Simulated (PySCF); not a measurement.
C2H11N3Si3 (SMILES C=C[SiH]1N[SiH2]N[SiH2]N1)

Input

```
{"job": {"kind": "uv", "xc": "wB97X-D", "basis": "def2-SVPD", "dynamic": true, "nstates": 6, "ntriplets": 0}, "charge": 0, "multiplicity": 1}
C      3.027453    -0.030288    -0.888106
C      1.996718     0.267485    -0.087823
Si     0.227095    -0.124461    -0.531628
N     -0.688513     1.361248    -0.591731
Si    -2.411881     1.470736    -0.440108
N     -2.930714    -0.139244    -0.031114
Si    -2.166949    -1.308290     1.008067
N     -0.467935    -1.146625     0.700763
H      2.878530    -0.532637    -1.851580
H      4.064756     0.207894    -0.625742
H      2.208132     0.771004     0.866172
H      0.246437    -0.808531    -1.862788
H     -0.146313     2.218892    -0.635667
H     -2.743497     2.515815     0.582169
H     -3.142569     1.839445    -1.695331
H     -3.766278    -0.462888    -0.508134
H     -2.419442    -1.103465     2.471382
H     -2.753245    -2.639098     0.645871
H      0.185980    -1.623526     1.314364
```

Run with:

```sh
OMP_NUM_THREADS=1 python probes_run.py task.json out
```

Geometry: PBE0-D3(BJ)/def2-SVP.

These are results of PySCF, wB97X-D/def2-SVPD, SCF density, gas phase, not measurements.

> Predict the electron density and electron localisation function between the atoms.

C–C (1.34 Å): ρ at the midpoint is about 2.3 e/Å³; the ELF peaks at about 0.95 between the atoms: a short, multiple covalent bond.
C–Si (1.87 Å): ρ is about 0.99 e/Å³ halfway; the ELF peaks at about 1 between the atoms; localised, covalent bonding.
N–H (1.02 Å): ρ is about 2.7 e/Å³ halfway; the ELF climbs to about 1 towards the hydrogen, as it does in any bond to H; a covalent bond by its length.
C–H (1.10 Å): the density is about 2 e/Å³ at the midpoint; the ELF climbs to about 1 towards the hydrogen; a covalent bond by its length.

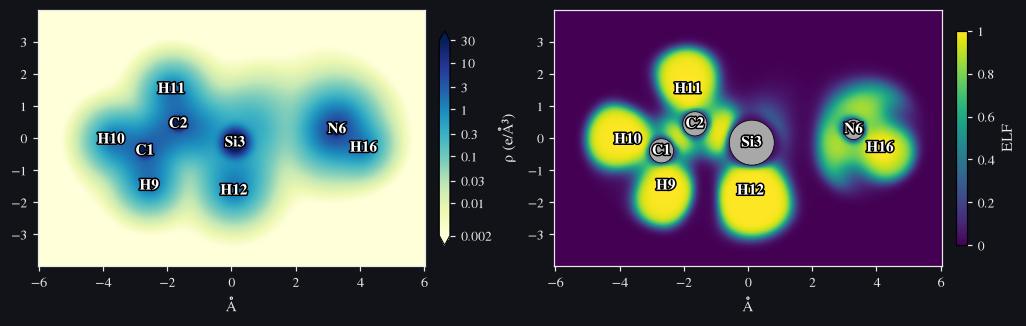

Computed electron density and electron localisation function on the plane of atoms Si3, C2 and H11, in this order. Grey discs cover the atomic cores in the ELF map. 

Cost: the TDDFT wB97X-D/def2-SVPD run behind this (19 atoms in its input) took 88 s of wall time on one thread of AMD EPYC 7R43, with a peak memory of 1.3 GiB. The host was shared with other jobs.
